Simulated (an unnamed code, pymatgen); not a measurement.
**AlZnGeH: how the pattern answers vacancies on the Ge site 1**

Cell: a = 3.8697 Å, b = 3.8697 Å, c = 4.8652 Å, α = 90.00°, β = 90.00°, γ = 120.00°. All sites:

| atom | x | y | z |
| --- | --- | --- | --- |
| Ge | 2/3 | 1/3 | 0.6740 |
| Zn | 1/3 | 2/3 | 0.9346 |
| Al | 0 | 0 | 0.4331 |
| H | 0 | 0 | 0.0922 |

The structure is made up (other elements in a known structure type) and was relaxed with DFT (PBEsol) in that symmetry; it need not be stable.

Simulated with pymatgen: kinematic powder X-ray diffraction, neutral independent atoms without anomalous dispersion, Lorentz-polarisation factor of an unpolarised beam without monochromator; no thermal factor.

Radiation: Mo Kα (mean) X-rays, λ = 0.71073 Å; lines of intensity 0.1 or more. Sites are counted in the order of the table. The series: vacancies on the Ge site 1. At x = 0.3 the mixed sites hold 0.7 Ge (multiplicity 1), and the other members scale with x.

Line positions don't change along the series; relative intensities do.

```
2θ (°)     hkl  x = 0   0.02    0.2    0.3
  8.38     001   33.0   32.5   28.2   25.7
 12.17     100   11.6   11.4   10.1   10.2
 14.80     101  100.0  100.0  100.0  100.0
 16.80     002    0.6    0.6    1.6    2.4
 20.80     102   49.3   49.0   46.1   44.0
 21.17  2 -1 0   42.3   42.3   41.7   41.0
 22.80  2 -1 1   15.9   15.7   13.7   12.5
 24.49     200    1.9    1.9    1.6    1.6
 25.32     003    2.5    2.4    2.1    2.0
 25.92     201   20.7   20.7   20.7   20.6
 27.14  2 -1 2    0.8    0.9    2.3    3.5
 28.18     103   15.0   15.0   15.0   15.1
 29.85     202   16.5   16.4   15.4   14.7
 32.59  3 -1 0    1.5    1.5    1.3    1.3
 33.23  2 -1 3    6.2    6.1    5.3    4.9
 33.70  3 -1 1   17.7   17.7   17.6   17.6
 33.98     004    3.1    3.1    3.1    3.0
```

Among lines that reach an intensity of 2 and stay in both lists, at x = 0.3 2 -1 2 rises most in proportion (0.8 to 3.5) and 001 falls most (33.0 to 25.7). Each list is scaled to its own strongest line, so a change of that line moves all others; ratios of lines are what counts.

The same ends with neutrons of λ = 2.0775 Å (isotropic B of 0.47 Å² (Ge), 0.5 Å² (Zn), 0.68 Å² (Al) and 1.23 Å² (H)), 2θ from 0° to 80°, the lines of either list (24 at most); a dash means under 0.1:

```
2θ (°)     hkl  x = 0    0.3
 24.66     001   44.0   33.0
 36.11     100   28.3   21.9
 44.22     101  100.0  100.0
 50.56     002    1.0    3.4
 63.69     102   72.9   61.6
 64.94  2 -1 0   34.1   28.2
 70.59  2 -1 1   39.4   29.4
 76.62     200    7.8    5.9
 79.66     003    5.0    4.1
```

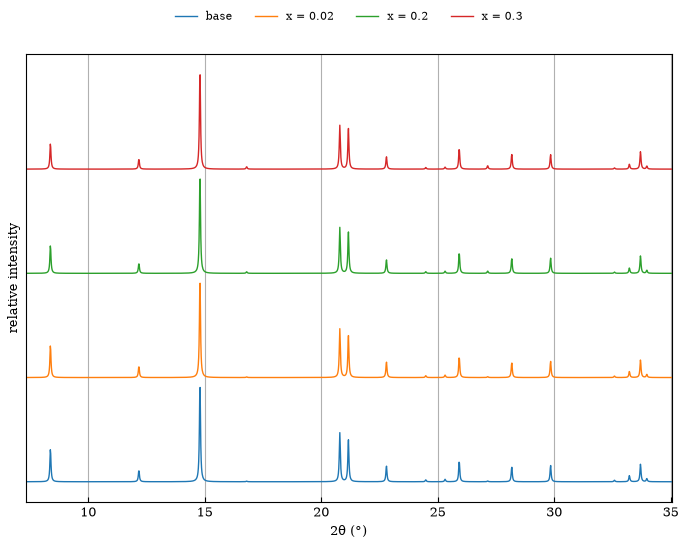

The series, stacked from the base upward.

Wall times in the study that this comes from, which may hold more runs than are used here (AlZnGeH), all on 4 threads of Arm Neoverse V2, shared host:

| program | run | level | atoms | k-mesh | cutoff | runs | wall time |
| --- | --- | --- | --- | --- | --- | --- | --- |
| pymatgen | X-ray powder pattern | – | – | – | – | 3 | 1.2 s each |
| pymatgen | neutron powder pattern | – | – | – | – | 2 | 1.2 to 1.3 s each |
| unnamed code | cell relaxation | PBEsol | 4 | 8×8×6 | 420 eV | 1 | 19 s |

[Logs are printed without paths, hosts, clocks, repeated set-up lines and the standing remarks that a program may print on its own settings, such as how far it seeks lower states.]

[A formula made up here can match a known compound.]
